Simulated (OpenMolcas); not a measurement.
**A workflow on BH3O2 (SMILES OBO)**

Aim: a series of 16 runs (HF/6-31G**, CASSCF(2,2)/6-31G**, CASPT2[IPEA 0](2,2)/6-31G**, CASPT2[IPEA 0.5](2,2)/6-31G**, MC-PDFT[tOPBE](2,2)/6-31G**, DMRG(2,2)/6-31G**, CASPT2(2,2)/6-31G**, MC-PDFT[tBLYP](2,2)/6-31G**, and more) of BH3O2. 

Program for the calculation: OpenMolcas 26.06.

1 further run of the same task is left out (it didn't finish).

## (1) The molecule

BH3O2 has 6 atoms, charge 0, and is taken as a singlet. SMILES: `OBO`. Geometry: relaxed at PBE0-D4/def2-TZVP. This is one conformer, not always the lowest.

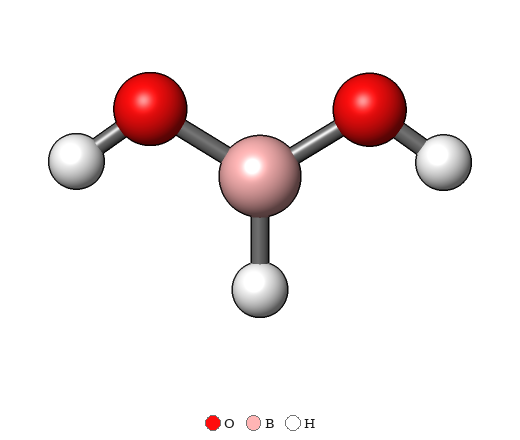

The structure, seen from a chosen angle (oxygen red, boron pink, hydrogen white).

## (2) The energy at HF/6-31G(d,p) (RICD fitting, Cartesian functions) (run 1)

Input file step1.input:

```
&GATEWAY
BasisSet
O.6-31G**....
O1 -1.176200 -0.524500 -0.251800 angstrom
O3 0.580600 -0.053800 1.172500 angstrom
End of Basis
BasisSet
B.6-31G**....
B2 0.049500 0.028100 -0.072900 angstrom
End of Basis
BasisSet
H.6-31G**....
H4 -1.494700 -0.433500 -1.150600 angstrom
H5 0.637800 0.565600 -0.976100 angstrom
H6 1.445200 0.354100 1.232800 angstrom
End of Basis
RICD
&SEWARD
&SCF
PrOrbitals
0
```

The run is started by

```console
$ export MOLCAS_MEM=1860
$ pymolcas step1.input > step1.log
```

The program printed:

```text
--- Start Module: gateway ---
[...]
--- Stop Module: gateway /rc=_RC_ALL_IS_WELL_ ---
--- Start Module: seward ---
[...]
      Basis functions           60
--- Stop Module: seward /rc=_RC_ALL_IS_WELL_ ---
--- Start Module: scf ---
[...]
       Convergence after  10 Iterations
[...]
::    Total SCF energy                               -176.2643232012
[...]
      Total spin, S                                     0.0000000000
[...]
      Total electronic charge=   24.000000
      Total            charge=   -0.000000
[...]
      Dipole Moment (debye):
      Origin of the operator (angstrom)=   -0.1823   -0.1836    0.2830
                   X=  1.3031E+00               Y=  1.1904E+00               Z= -2.0011E+00           Total=  2.6682E+00
      Quadrupole Moment (debye*angstrom):
[...]
--- Stop Module: scf /rc=_RC_ALL_IS_WELL_ ---
[...]
```

Wall time 1.1 s (1 thread of Intel Xeon 6975P-C (Granite Rapids), shared host); peak memory 0.083 GiB.

## (3) The excited states at CASSCF(2,2)/6-31G(d,p) (RICD fitting, Cartesian functions, 3 states averaged) (run 2)

Input file step2.input:

```
>>> EXPORT MOLCAS_PRINT=2

&GATEWAY
 BasisSet
 O.6-31G**....
 O1 -1.176200 -0.524500 -0.251800 angstrom
 O3 0.580600 -0.053800 1.172500 angstrom
 End of Basis
 BasisSet
 B.6-31G**....
 B2 0.049500 0.028100 -0.072900 angstrom
 End of Basis
 BasisSet
 H.6-31G**....
 H4 -1.494700 -0.433500 -1.150600 angstrom
 H5 0.637800 0.565600 -0.976100 angstrom
 H6 1.445200 0.354100 1.232800 angstrom
 End of Basis
 RICD

&SEWARD

&RASSCF
 FileOrb
 $CurrDir/step1.ScfOrb
 Spin
 1
 Nactel
 2 0 0
 Inactive
 11
 Ras2
 2
 CIRoot
 3 3 1
 OrbListing
 Nothing
```

The run is started by

```console
$ export MOLCAS_MEM=1860
$ pymolcas step2.input > step2.log
```

The program printed:

```text
--- Start Module: gateway ---
[...]
--- Stop Module: gateway /rc=_RC_ALL_IS_WELL_ ---
--- Start Module: seward ---
[...]
      Basis functions           60
--- Stop Module: seward /rc=_RC_ALL_IS_WELL_ ---
[...]
      Number of active orbitals                  2
[...]
      Spin quantum number                      0.0
[...]
      Active orbitals                            2
[...]
      Number of CSFs                             3
[...]
      Number of root(s) required                 3
[...]
      Convergence after 13 iterations
[...]
      printout of CI-coefficients larger than  0.05 for root  1
      energy=    -176.255803
      conf/sym  11     Coeff  Weight
             1  20   0.83270 0.69339
             2  ud   0.53253 0.28359
             3  02   0.15173 0.02302
[...]
      Natural orbitals and occupation numbers for root  1
      sym 1:   1.999523   0.000477
      Natural orbitals and occupation numbers for root  2
      sym 1:   0.999977   1.000023
      Natural orbitals and occupation numbers for root  3
      sym 1:   0.000477   1.999523
      ************************************************************************************************************************
      *                                                    Final results                                                     *
[...]
::    RASSCF root number  1 Total energy:   -176.25580274
::    RASSCF root number  2 Total energy:   -175.90244156
::    RASSCF root number  3 Total energy:   -175.44874513
[...]
      Total electronic charge=   24.000000
      Total            charge=   -0.000000
[...]
      Dipole Moment (debye):
      Origin of the operator (angstrom)=   -0.1823   -0.1836    0.2830
                   X=  1.4920E+00               Y=  1.3639E+00               Z= -2.2907E+00           Total=  3.0551E+00
      Quadrupole Moment (debye*angstrom):
[...]
```

Wall time 1.8 s (1 thread of Intel Xeon 6975P-C (Granite Rapids), shared host); peak memory 0.083 GiB.

The roots found:

```
excited state  energy (eV)
            1        9.615
            2       21.961
```

## (4) The excited states at CASPT2[IPEA 0](2,2)/6-31G(d,p) (RICD fitting, Cartesian functions, ipea shift 0 Eh, pt2 variant MS, 3 states averaged, sigma2 shift 0.3) (run 3)

Input file step3.inp:

```
&GATEWAY
  BasisSet
  O.6-31G**....
  O1 -1.176200 -0.524500 -0.251800 angstrom
  O3 0.580600 -0.053800 1.172500 angstrom
  End of Basis
  BasisSet
  B.6-31G**....
  B2 0.049500 0.028100 -0.072900 angstrom
  End of Basis
  BasisSet
  H.6-31G**....
  H4 -1.494700 -0.433500 -1.150600 angstrom
  H5 0.637800 0.565600 -0.976100 angstrom
  H6 1.445200 0.354100 1.232800 angstrom
  End of Basis
  RICD

&SEWARD

&RASSCF
  FileOrb=$CurrDir/step2.RasOrb
  Spin=1
  Nactel=2 0 0
  Inactive=11
  Ras2=2
  CIRoot=3 3 1
  OrbListing=Nothing

&CASPT2
  Multistate=all
  IPEA=0
  Sig2=0.3

&RASSI
  NrOfJobIphs=1 all
  IphNames
  JOBMIX
  EJob
```

The run is started by

```console
$ export MOLCAS_MEM=1860
$ pymolcas step3.inp > step3.log
```

The program printed:

```text
[...]
      Basis functions           60
[...]
      Number of active orbitals                  2
[...]
      Spin quantum number                      0.0
[...]
      Active orbitals                            2
[...]
      Number of CSFs                             3
[...]
      Number of root(s) required                 3
[...]
      Convergence after  4 iterations
[...]
      printout of CI-coefficients larger than  0.05 for root  1
      energy=    -176.255803
      conf/sym  11     Coeff  Weight
             1  20   0.96516 0.93152
             2  ud   0.26097 0.06810
[...]
      Natural orbitals and occupation numbers for root  1
      sym 1:   1.999523   0.000477
      Natural orbitals and occupation numbers for root  2
      sym 1:   0.999977   1.000023
      Natural orbitals and occupation numbers for root  3
      sym 1:   0.000477   1.999523
      ************************************************************************************************************************
      *                                                    Final results                                                     *
[...]
::    RASSCF root number  1 Total energy:   -176.25580349
::    RASSCF root number  2 Total energy:   -175.90244178
[...]
::    MS-CASPT2 Root  3     Total energy:   -176.00184704
[...]
::    RASSI State    1     Total energy:    -176.71271598797250
::    RASSI State    2     Total energy:    -176.40528391375602
::    RASSI State    3     Total energy:    -176.00184703674353
[...]
  SPIN-FREE ENERGIES:
  (Shifted by EMIN (a.u.) =       -176.7127159880)
 SF State       Relative EMIN(au)   Rel lowest level(eV)    D:o, cm**(-1)
     1             0.0000000000        0.0000000000              0.0000
     2             0.3074320742        8.3656529159          67473.5412
     3             0.7108689512       19.3437296022         156017.7010
[...]
```

It took 2 s on 1 thread of Intel Xeon 6975P-C (Granite Rapids), shared host; peak memory 0.083 GiB.

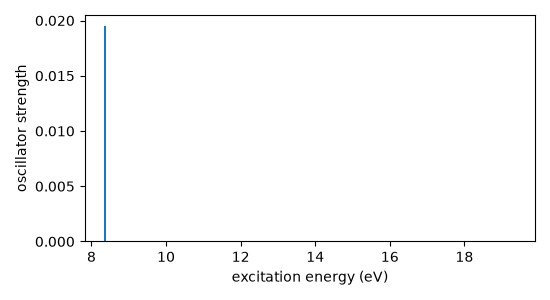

Vertical excitations as sticks.

The roots found:

```
excited state  energy (eV)  strength
            1        8.366    0.0195
            2       19.344    0.0000
```

Runs 4 to 15 aren't shown in full; the table further down has their settings and results.

## (5) A structure relaxation at CASSCF(2,2)/6-31G(d,p) (RICD fitting, Cartesian functions) (run 16)

Input file step16.inp:

```
&GATEWAY
  BASISSET
  O.6-31G**....
  O1 -1.176200 -0.524500 -0.251800 angstrom
  O3 0.580600 -0.053800 1.172500 angstrom
  End of Basis
  BASISSET
  B.6-31G**....
  B2 0.049500 0.028100 -0.072900 angstrom
  End of Basis
  BASISSET
  H.6-31G**....
  H4 -1.494700 -0.433500 -1.150600 angstrom
  H5 0.637800 0.565600 -0.976100 angstrom
  H6 1.445200 0.354100 1.232800 angstrom
  End of Basis
  RICD
>>> COPY $CurrDir/step2.RasOrb $Project.RasOrb
>>> EXPORT MOLCAS_MAXITER=40
>>> Do While

&SEWARD

&RASSCF
  FILEORB = $Project.RasOrb
  SPIN = 1
  NACTEL = 2 0 0
  INACTIVE = 11
  RAS2 = 2
  ORBLISTING = Nothing

&SLAPAF
>>> EndDo
```

The run is started by

```console
$ export MOLCAS_MEM=1860
$ pymolcas step16.inp > step16.log
```

The program printed:

```text
--- Start Module: gateway ---
[...]
      Basis functions           60
[...]
      Number of active orbitals                  2
[...]
      Spin quantum number                      0.0
[...]
      Active orbitals                            2
[...]
      Number of CSFs                             3
[...]
      Number of root(s) required                 1
[...]
      Convergence after 25 iterations
[...]
      printout of CI-coefficients larger than  0.05 for root  1
      energy=    -176.277811
      conf/sym  11     Coeff  Weight
             1  20   0.99602 0.99205
             3  02  -0.08918 0.00795
      Natural orbitals and occupation numbers for root  1
      sym 1:   1.984094   0.015906
      ************************************************************************************************************************
      *                                                    Final results                                                     *
[...]
::    RASSCF root number  1 Total energy:   -176.27781052
[...]
--- Start Module: slapaf ---
[...]
      Convergence after  4 iterations
[...]
      Natural orbitals and occupation numbers for root  1
      sym 1:   1.983361   0.016639
      ************************************************************************************************************************
      *                                                    Final results                                                     *
[...]
::    RASSCF root number  1 Total energy:   -176.27871394
[...]
      Total electronic charge=   24.000000
      Total            charge=   -0.000000
[...]
      Dipole Moment (debye):
      Origin of the operator (angstrom)=   -0.1801   -0.1816    0.2796
                   X=  1.2503E+00               Y=  1.1418E+00               Z= -1.9195E+00           Total=  2.5596E+00
      Quadrupole Moment (debye*angstrom):
[...]
```

Run time: 8.1 s. Hardware: 1 thread of Intel Xeon 6975P-C (Granite Rapids), shared host; peak memory 0.083 GiB.

The path in brief:

```
step  energy from the first frame kept (eV)  largest force (eV/Å)
   0                                 0.0000                1.0701
   1                                -0.0224                0.3742
   2                                -0.0244                0.0901
   3                                -0.0235                0.1789
   4                                -0.0246                0.0127
```

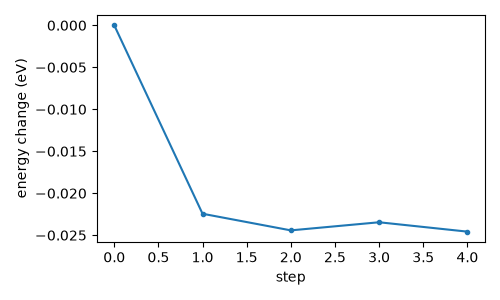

Energy along the run.

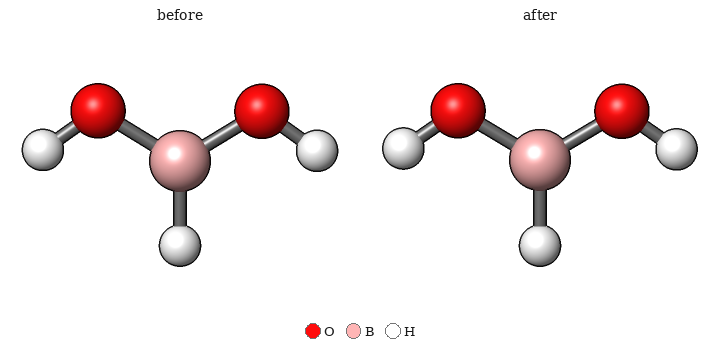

Before and after, at one scale.

After the run. Bond lengths: O1–B2 1.349 Å, B2–O3 1.349 Å, O1–H4 0.941 Å, B2–H5 1.221 Å, O3–H6 0.941 Å. Angles: O1–B2–O3 117.9°, O1–B2–H5 121.0°, O3–B2–H5 121.0°, B2–O1–H4 114.0°, B2–O3–H6 114.0°.

## (6) All runs side by side

```
run                                                                                                                                       level      starting guess      task  partner  energy (Eh)  dipole moment (D) of the reference  wall time
  1                                                                                              HF/6-31G** (RICD fitting, Cartesian functions)                   –    energy     base  -176.264323                                2.67      1.1 s
  2                                                                  CASSCF(2,2)/6-31G** (RICD fitting, Cartesian functions, 3 states averaged)  orbitals of step 1   excited     base  -176.255803                                2.52      1.8 s
  3       CASPT2[IPEA 0](2,2)/6-31G** (RICD fitting, Cartesian functions, ipea shift 0 Eh, pt2 variant MS, 3 states averaged, sigma2 shift 0.3)  orbitals of step 2   excited     base  -176.712716                                2.52        2 s
  4  CASPT2[IPEA 0.5](2,2)/6-31G** (RICD fitting, Cartesian functions, ipea shift 0.5 Eh, pt2 variant SS, real shift 0.2 Eh, 3 states averaged)  orbitals of step 2   excited     base  -176.708402                                2.52      1.9 s
  5                                                          MC-PDFT[tOPBE](2,2)/6-31G** (RICD fitting, Cartesian functions, hybrid share 0.25)  orbitals of step 2    energy  rattled  -176.655816                                2.26      3.6 s
  6                                                                    DMRG(2,2)/6-31G** (RICD fitting, Cartesian functions, bond dimension 16)  orbitals of step 2    energy     base  -176.277811                                2.70      4.2 s
  7   CASPT2[IPEA 0](2,2)/6-31G** (RICD fitting, Cartesian functions, casscf solver Tight, ipea shift 0 Eh, pt2 variant XMS, real shift 0.2 Eh)  orbitals of step 2   excited     base  -176.722492                                2.52      1.8 s
  8                                                                  CASSCF(2,2)/6-31G** (RICD fitting, Cartesian functions, 3 states averaged)  orbitals of step 2   excited     base  -176.255803                                2.52      1.5 s
  9                              CASPT2(2,2)/6-31G** (RICD fitting, Cartesian functions, ipea shift 0.25 Eh, pt2 variant SS, real shift 0.2 Eh)  orbitals of step 2    energy  triplet  -176.394021                                4.41      1.9 s
 10                                                          MC-PDFT[tBLYP](2,2)/6-31G** (RICD fitting, Cartesian functions, 3 states averaged)  orbitals of step 2   excited     base  -177.123964                                2.52      4.8 s
 11                                                        MC-PDFT[trevPBE](2,2)/6-31G** (RICD fitting, Cartesian functions, 3 states averaged)  orbitals of step 2   excited     base  -177.109489                                   –      2.4 s
 12                CASPT2(2,2)/6-31G** (RICD fitting, Cartesian functions, fock type G3, ipea shift 0.25 Eh, pt2 variant MS, 3 states averaged)  orbitals of step 2   excited     base  -176.712697                                2.52        2 s
 13                                                                  RASSCF(2,2)/6-31G** (RICD fitting, Cartesian functions, 3 states averaged)  orbitals of step 2   excited     base  -176.255803                                2.52      1.4 s
 14                                     PC-NEVPT2(2,2)/6-31G** (RICD fitting, Cartesian functions, pt2 variant QD-PC-NEVPT2, 3 states averaged)  orbitals of step 2   excited     base  -176.715246                                2.52      1.7 s
 15                                                          CASSCF(2,2)/6-31G** (RICD fitting, Cartesian functions, root 2, 3 states averaged)  orbitals of step 2  gradient     base  -175.902442                                   –      2.1 s
 16                                                                                     CASSCF(2,2)/6-31G** (RICD fitting, Cartesian functions)  orbitals of step 2  optimise     base  -176.278714                                2.56      8.1 s
```

## (7) Outcome

| quantity | value |
| --- | --- |
| run 16, CASSCF(2,2)/6-31G**: total energy at the end | -176.27871 Eh |
| run 16, CASSCF(2,2)/6-31G**: dipole moment (CASSCF density) | 2.56 D |

All runs together took 42 s, the longest 8.1 s.
